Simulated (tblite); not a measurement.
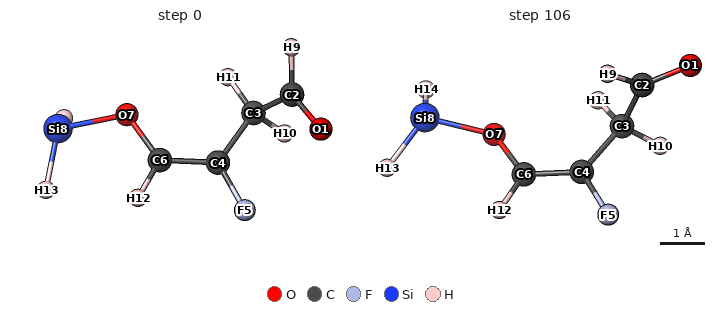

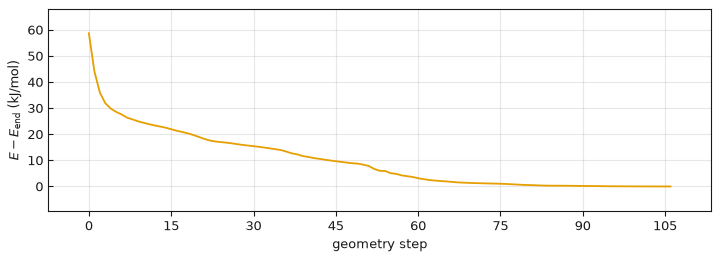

First and last geometry of a relaxation of C₄H₆FO₂Si (multiplicity 2), with the history of the run. Style: ball-and-stick. Shown at a tilt.

These are results of GFN2-xTB geometry optimisation, gas phase in tblite 0.8.0, not measurements. 

**Read the history and describe the run.**

It converged. O1 moves most after the best rigid fit: 1.59 Å. By element the largest moves are O 1.59 Å, H 1.25 Å, C 0.38 Å, Si 0.34 Å, F 0.26 Å. Near-neighbour distances that change, for instance: O7–Si8 1.757 → 1.639 Å, Si8–H14 1.494 → 1.447 Å, C3–H10 1.140 → 1.092 Å, C6–O7 1.362 → 1.335 Å. Bond angles that change, for instance: C6–O7–Si8 119.5° → 134.6°, H13–Si8–H14 107.5° → 119.7°, C4–C3–H11 114.9° → 107.9°. Among other motions, groups turn about C2–C3 by about 85°, C6–O7 by about 45°, O7–Si8 by about 40°. The energy falls by 58.7 kJ/mol in 106 geometry steps.

Run time: the GFN2-xTB geometry optimisation behind this (14 atoms in its input) took 0.55 s (wall time) on one thread of Arm Neoverse V2, with a peak memory of 0.18 GiB. The host was shared with other jobs.
